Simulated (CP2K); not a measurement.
# B2NH4Cl (SMILES NBBCl) at PM3

What is the vertical ionisation energy of B2NH4Cl at PM3? 

The results are computed with CP2K 2026.2.

1 further run of the same task is left out (it didn't finish).

**1. The system as given**

B2NH4Cl has 8 atoms, charge 0, and is taken as a singlet. As SMILES, `NBBCl`. The coordinates come from a GFN2-xTB relaxation. This is one conformer, not always the lowest.

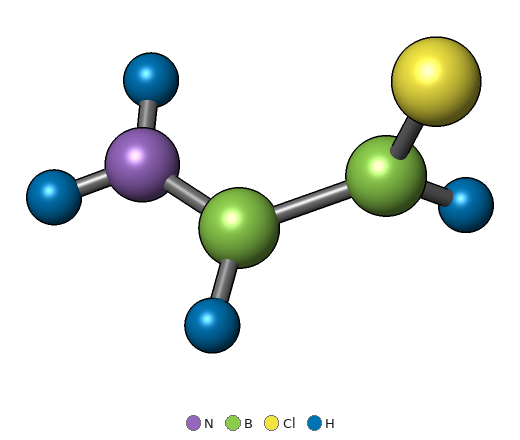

Viewed from a chosen angle; nitrogen purple, boron green, chlorine yellow, hydrogen blue.

**2. Energy and gradient at PM3**

Input file molecule.xyz:

```xyz
8

N      0.819700     0.828480     0.721530
B      0.253870     0.274990    -0.412700
B     -0.794980    -1.024820    -0.411170
Cl    -2.484420    -0.833070    -0.240220
H      1.455950     1.609070     0.707580
H      0.637320     0.506870     1.658540
H      0.569610     0.780820    -1.431960
H     -0.457030    -2.142340    -0.591600
```

Input file gas.inp:

```
&GLOBAL
    PROJECT gas
    RUN_TYPE ENERGY_FORCE
    PRINT_LEVEL MEDIUM
&END GLOBAL
&FORCE_EVAL
    METHOD QUICKSTEP
    &DFT
        CHARGE 0
        MULTIPLICITY 1
        &QS
            METHOD PM3
            EPS_DEFAULT 1.0E-10
            &SE
                &COULOMB
                    CUTOFF [angstrom] 50
                    RC_RANGE [angstrom] 0
                &END COULOMB
                &EXCHANGE
                    CUTOFF [angstrom] 50
                    RC_RANGE [angstrom] 0
                &END EXCHANGE
            &END SE
        &END QS
        &POISSON
            PERIODIC NONE
            POISSON_SOLVER ANALYTIC
        &END POISSON
        &SCF
            SCF_GUESS ATOMIC
            EPS_SCF 1.0E-06
            MAX_SCF 150
            &DIAGONALIZATION
                ALGORITHM STANDARD
            &END DIAGONALIZATION
            &MIXING
                METHOD DIRECT_P_MIXING
                ALPHA 0.4
            &END MIXING
        &END SCF
        &PRINT
            &MOMENTS
                PERIODIC F
                REFERENCE COM
                MAX_MOMENT 1
            &END MOMENTS
            &MO ON
                ENERGIES T
                OCCUPATION_NUMBERS T
                NDIGITS 6
                &EACH
                    QS_SCF 0
                &END EACH
                ADD_LAST NUMERIC
            &END MO
            &HIRSHFELD OFF
            &END HIRSHFELD
        &END PRINT
    &END DFT
    &SUBSYS
        &CELL
            ABC [angstrom] 13.9 13.8 13.1
            PERIODIC NONE
        &END CELL
        &TOPOLOGY
            COORD_FILE_NAME molecule.xyz
            COORD_FILE_FORMAT XYZ
            &CENTER_COORDINATES
            &END CENTER_COORDINATES
        &END TOPOLOGY
    &END SUBSYS
    &PRINT
        &FORCES ON
        &END FORCES
    &END PRINT
&END FORCE_EVAL
```

Started as:

```bash
$ OMP_NUM_THREADS=1 cp2k.psmp -i gas.inp -o gas.out
```

Standard output, shortened:

```text
CP2K| version string:                                       CP2K version 2026.2
[...]
 GLOBAL| Method name                                                        CP2K
[...]
 GLOBAL| Run type                                                   ENERGY_FORCE
[...]
                             - Atoms:                                          8
[...]
                             - Spherical basis functions:                     20
[...]
 Number of electrons:                                                         22
[...]
     1 P_Mix/Diag. 0.40E+00    0.0     0.78344518       -19.6828687429 -1.97E+01
[...]
    21 DIIS/Diag.  0.10E-06    0.0     0.00000071       -24.1937208628 -4.31E-12
  *** SCF run converged in    21 steps ***
  Core-core repulsion energy [eV]:                           1050.86100826402003
  Core Hamiltonian energy [eV]:                              -987.75855500541923
  Two-electron integral energy [eV]:                        -1442.89415714729103
  Electronic energy [eV]:                                   -1709.20563357906485
  Total energy [eV]:                                         -658.34462531504471
  Atomic reference energy [eV]:                               656.28538465151678
  Heat of formation [kcal/mol]:                               -47.48722158108131
[...]
 SE_DIPOLE| Moment [Debye]         -3.01469352      -0.99017705      -1.58104295
 SE_DIPOLE| Derivative [a.u.]       0.00000000       0.00000000       0.00000000
 ENERGY| Total FORCE_EVAL ( QS ) energy [hartree]            -24.193720862764117
 FORCES| Atomic forces [hartree/bohr]
 FORCES|   Atom     x               y               z               |f|
 FORCES|      1  2.20261772E-03  7.50831338E-04  1.29133781E-02   1.31213797E-02
 FORCES|      2 -4.09989100E-03 -9.76896465E-03  1.84170517E-02   2.12468720E-02
 FORCES|      3 -7.98786399E-03  1.91925670E-02 -3.05974722E-03   2.10124404E-02
 FORCES|      4  1.43039770E-02  4.47567267E-03  4.76778637E-04   1.49954233E-02
 FORCES|      5 -1.05760232E-02 -1.17557371E-02 -4.70325005E-03   1.64975811E-02
 FORCES|      6 -4.17246235E-04  1.45039226E-03 -1.59118373E-02   1.59832505E-02
 FORCES|      7 -3.93783385E-03 -3.32139957E-03 -8.63275705E-03   1.00529958E-02
 FORCES|      8  1.05122636E-02 -1.02336201E-03  5.00383197E-04   1.05738044E-02
 FORCES| Sum     2.77555756E-17  7.63278329E-17 -4.85722573E-17
 FORCES| Total atomic force                                       9.46338958E-17
[...]
```

It took 0.45 s on 1 thread of Arm Neoverse N1, shared host; peak memory 0.14 GiB.

**3. The doublet cation**

molecule.xyz is that of step 2.

Input file molecule.inp:

```
&GLOBAL
    PROJECT molecule
    RUN_TYPE ENERGY_FORCE
    PRINT_LEVEL MEDIUM
&END GLOBAL

&FORCE_EVAL
    METHOD QS
    &DFT
        CHARGE 1
        MULTIPLICITY 2
        LSD T
        &QS
            METHOD PM3
            EPS_DEFAULT 1.0E-10
            &SE
                &COULOMB
                    CUTOFF [angstrom] 50
                    RC_RANGE [angstrom] 0
                &END COULOMB
                &EXCHANGE
                    CUTOFF [angstrom] 50
                    RC_RANGE [angstrom] 0
                &END EXCHANGE
            &END SE
        &END QS
        &POISSON
            PERIODIC NONE
            POISSON_SOLVER ANALYTIC
        &END POISSON
        &SCF
            SCF_GUESS ATOMIC
            EPS_SCF 1.0E-06
            MAX_SCF 80
            &DIAGONALIZATION
                ALGORITHM STANDARD
            &END DIAGONALIZATION
            &MIXING
                METHOD DIRECT_P_MIXING
                ALPHA 0.4
            &END MIXING
        &END SCF
        &PRINT
            &MOMENTS
                PERIODIC F
                REFERENCE COM
                MAX_MOMENT 1
            &END MOMENTS
            &MO ON
                ENERGIES T
                OCCUPATION_NUMBERS T
                NDIGITS 6
                &EACH
                    QS_SCF 0
                &END EACH
                ADD_LAST NUMERIC
            &END MO
            &HIRSHFELD OFF
            &END HIRSHFELD
        &END PRINT
    &END DFT
    &SUBSYS
        &CELL
            ABC [angstrom] 13.9 13.8 13.1
            PERIODIC NONE
        &END CELL
        &TOPOLOGY
            COORD_FILE_NAME molecule.xyz
            COORD_FILE_FORMAT XYZ
            &CENTER_COORDINATES
            &END CENTER_COORDINATES
        &END TOPOLOGY
    &END SUBSYS
    &PRINT
        &FORCES ON
        &END FORCES
    &END PRINT
&END FORCE_EVAL
```

Started as:

```bash
$ OMP_NUM_THREADS=1 cp2k.psmp molecule.inp > molecule.out
```

Standard output, shortened:

```text
CP2K| version string:                                       CP2K version 2026.2
[...]
 GLOBAL| Method name                                                        CP2K
[...]
 GLOBAL| Run type                                                   ENERGY_FORCE
[...]
                             - Atoms:                                          8
[...]
                             - Spherical basis functions:                     20
[...]
 Number of electrons:                                                         11
[...]
     1 P_Mix/Diag. 0.40E+00    0.0     0.38828080       -19.2640602844 -1.93E+01
[...]
    39 DIIS/Diag.  0.13E-06    0.0     0.00000092       -23.8316606546 -1.11E-12
  *** SCF run converged in    39 steps ***
  Core-core repulsion energy [eV]:                           1050.86100826402003
  Core Hamiltonian energy [eV]:                              -944.66332275527702
  Two-electron integral energy [eV]:                        -1509.38030304209656
  Electronic energy [eV]:                                   -1699.35347427632519
  Total energy [eV]:                                         -648.49246601230516
  Atomic reference energy [eV]:                               656.28538465151678
  Heat of formation [kcal/mol]:                               179.70898726794584
[...]
 ENERGY| Total FORCE_EVAL ( QS ) energy [hartree]            -23.831660654629747
 FORCES| Atomic forces [hartree/bohr]
 FORCES|   Atom     x               y               z               |f|
 FORCES|      1 -3.34211168E-03  8.41007706E-04 -3.19614015E-03   4.70024641E-03
 FORCES|      2  1.64642597E-02  4.01420682E-03  3.68555219E-02   4.05649504E-02
 FORCES|      3 -5.79701010E-02  1.23070804E-02 -1.30266214E-03   5.92764183E-02
 FORCES|      4  4.41605230E-02 -7.91335855E-05 -3.82414868E-03   4.43258634E-02
 FORCES|      5 -9.60671764E-03 -1.10314710E-02 -4.70096852E-03   1.53649433E-02
 FORCES|      6  2.22388942E-04 -1.33319517E-03 -1.59658563E-02   1.60229658E-02
 FORCES|      7 -4.51599928E-03 -3.03051199E-03 -8.20071605E-03   9.84022338E-03
 FORCES|      8  1.45877579E-02 -1.68798316E-03  3.34969955E-04   1.46889133E-02
 FORCES| Sum     3.74700271E-16  4.99600361E-16 -4.16333634E-17
 FORCES| Total atomic force                                       6.25886692E-16
[...]
```

It took 0.53 s on 1 thread of Arm Neoverse N1, shared host; peak memory 0.14 GiB.

**4. Summary of results**

Level: PM3.

| quantity | value |
| --- | --- |
| singlet B2NH4Cl: total energy | -24.19372 Eh |
| singlet B2NH4Cl: dipole moment | 3.55 D |
| singlet B2NH4Cl: HOMO energy | -10.10 eV |
| singlet B2NH4Cl: heat of formation at this unrelaxed shape | -47.5 kcal/mol |
| singlet B2NH4Cl: largest force on an atom | 1.093 eV/Å |
| doublet cation: total energy | -23.83166 Eh |
| doublet cation: HOMO energy (highest over α and β) | -15.49 eV |
| doublet cation: heat of formation at this unrelaxed shape | 179.7 kcal/mol |
| doublet cation: largest force on an atom | 3.048 eV/Å |
| vertical ionisation energy (to the doublet cation) | 9.852 eV |

**Reading.** The vertical ionisation energy comes to 9.85 eV (951 kJ/mol). The largest force (singlet B2NH4Cl) is 1.09 eV/Å: the shape isn't a stationary point for this species at this level.
